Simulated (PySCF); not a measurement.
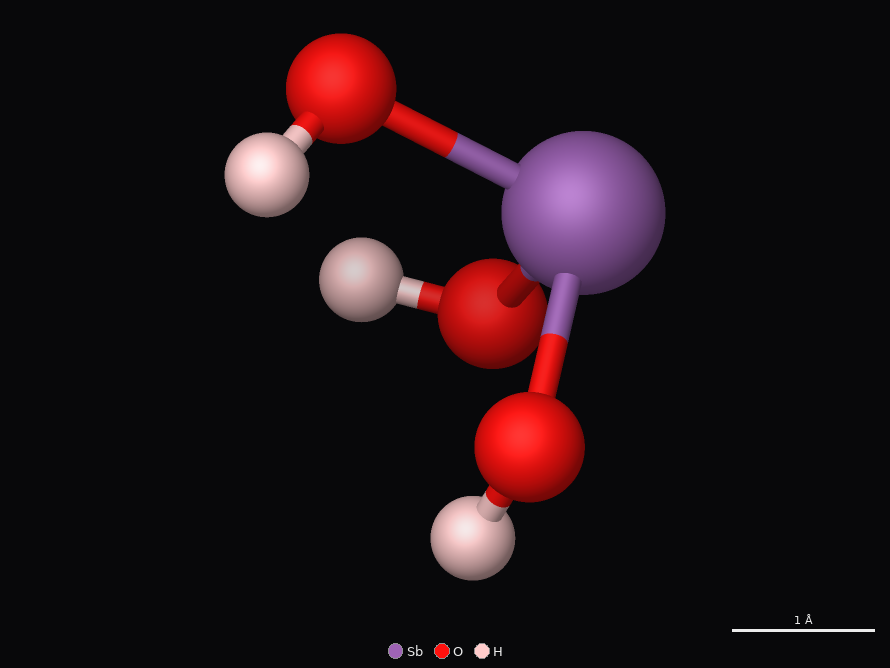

The picture shows a molecular structure as a ball-and-stick model. Every bond is drawn as one stick, whatever its order.

The geometry was computed by an optimisation with PBE0/def2-SVP with core potentials.

Description:

Formula H3O3Sb. As SMILES it reads `[OH][Sb]([OH])[OH]`. This geometry has C3 symmetry. Coordination: 1 Sb trigonal pyramidal; 3 O bent.

The parts below concern this one geometry. Atoms keep their numbers from picture to picture.

## Shape

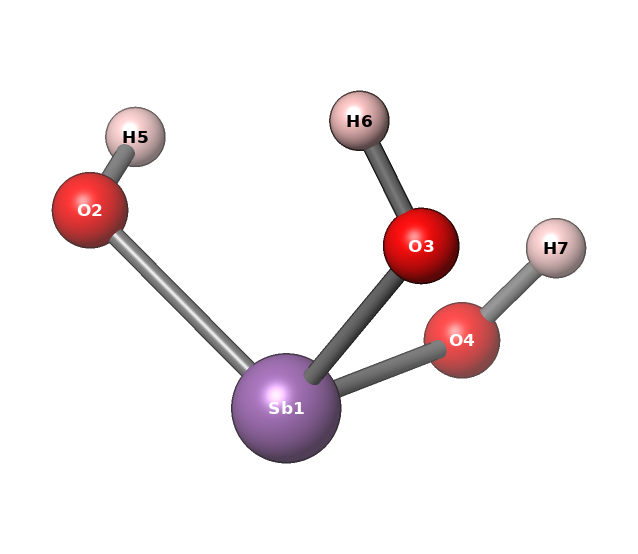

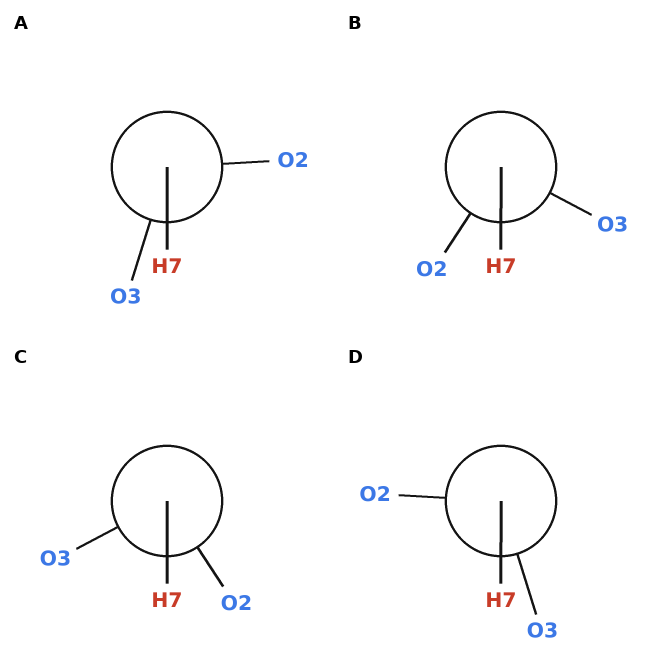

Atoms fade into the background with distance from the viewer. Bonds that would overlap in a projection are set slightly apart.

Which Newman projection shows the view along O4–Sb1, with O4 in front?

Answer. D. The torsion angle H7–O4–Sb1–O2 is 93°, about perpendicular.

## Charges

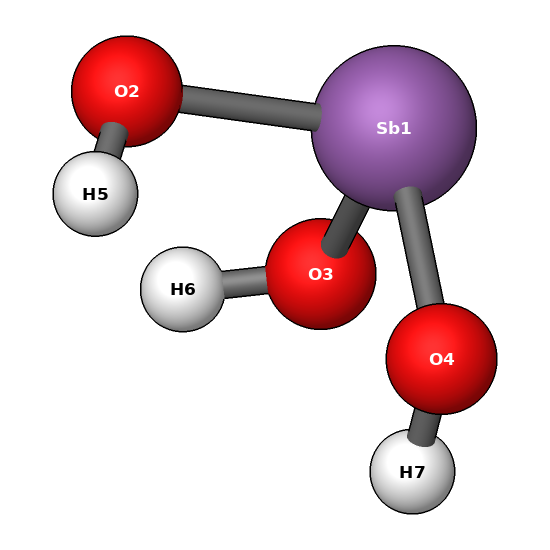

The questions are on atomic polar tensor charges. Level of theory: RKS-based PBE0, Sb def2-SVP with ECP28, O def2-SVP, H def2-SVP; scalar-relativistic core potentials; density fitting (PySCF 2.14.0).

List the atomic polar tensor charges.

| atom | value (e) |
| --- | --- |
| Sb1 | 1.53 |
| O2 | −0.76 |
| O3 | −0.76 |
| O4 | −0.76 |
| H5 | 0.25 |
| H6 | 0.25 |
| H7 | 0.25 |

## Thermal motion

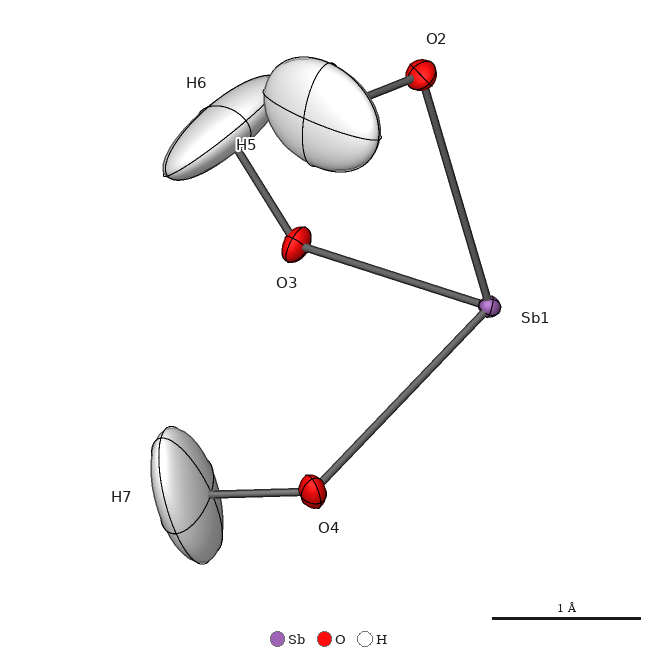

Displacement ellipsoids at the 50 % level, enlarged 1.5 times, from the internal vibrations of the free molecule (harmonic, no overall translation or rotation; no half-axis is drawn under 0.075 Å). Vibrations computed with RKS-based PBE0, Sb def2-SVP with ECP28, O def2-SVP, H def2-SVP; scalar-relativistic core potentials; density fitting (PySCF 2.14.0). Temperature: 0 K (zero-point motion alone).

Which atom has the largest mean-square displacement?

Answer. H5, H6, H7, with U_eq = 0.0286 Å².

Does H7 move more along its bond or across it?

Answer. Across it: the root-mean-square amplitude is 0.079 Å along the bond and up to 0.234 Å across, since bending and torsion are softer than stretching.

List U_eq and the three principal root-mean-square amplitudes for each kind of atom.

| atom | U_eq (Å²) | rms amplitudes (Å) |
| --- | --- | --- |
| Sb1 | 0.00010 | 0.009, 0.009, 0.012 |
| O2, O3, O4 | 0.0023 | 0.037, 0.048, 0.058 |
| H5, H6, H7 | 0.0286 | 0.076, 0.159, 0.234 |

## Vibrations

Harmonic vibrations computed with RKS-based PBE0, Sb def2-SVP with ECP28, O def2-SVP, H def2-SVP; scalar-relativistic core potentials; density fitting (PySCF 2.14.0) at a stationary point of the same level.

List the wavenumbers.

Answer. 15 modes: 139, 139, 215, 291, 291, 391, 614, 614, 636, 835, 835, 864, 3843, 3844, 3844 cm⁻¹.

## Dipole moment

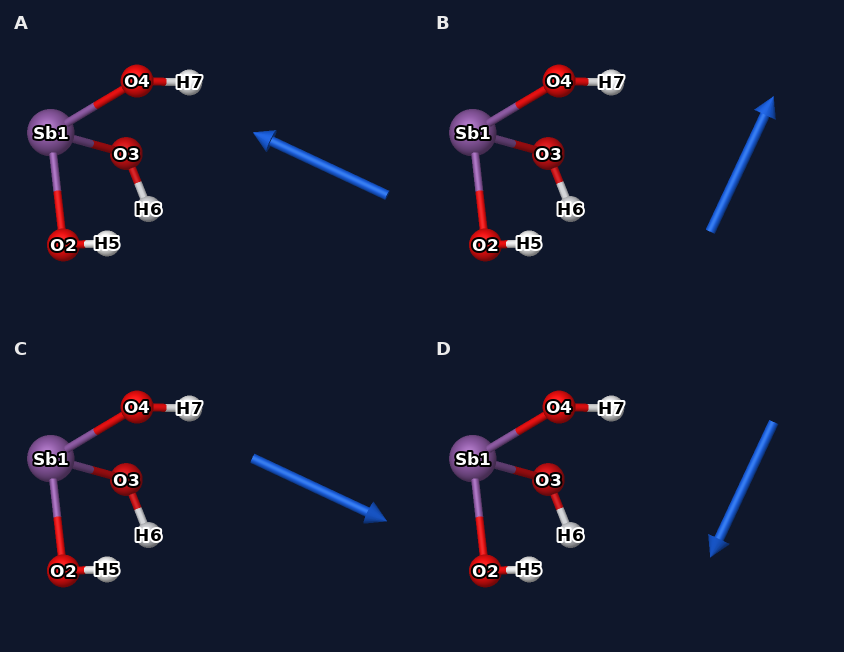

The same molecule four times, each with an arrow. Method: RKS-based PBE0, Sb def2-SVP with ECP28, O def2-SVP, H def2-SVP; scalar-relativistic core potentials; density fitting (PySCF 2.14.0).

Which arrow points along the dipole moment, from the negative to the positive end?

Answer. C. The dipole moment is 0.39 D; it points from the side of Sb1 to the side of H5, H6, H7 (the outermost atoms at the two ends).

Cost: the PySCF run behind this (7 atoms in its input) took 28 s on 4 threads (processor not recorded).
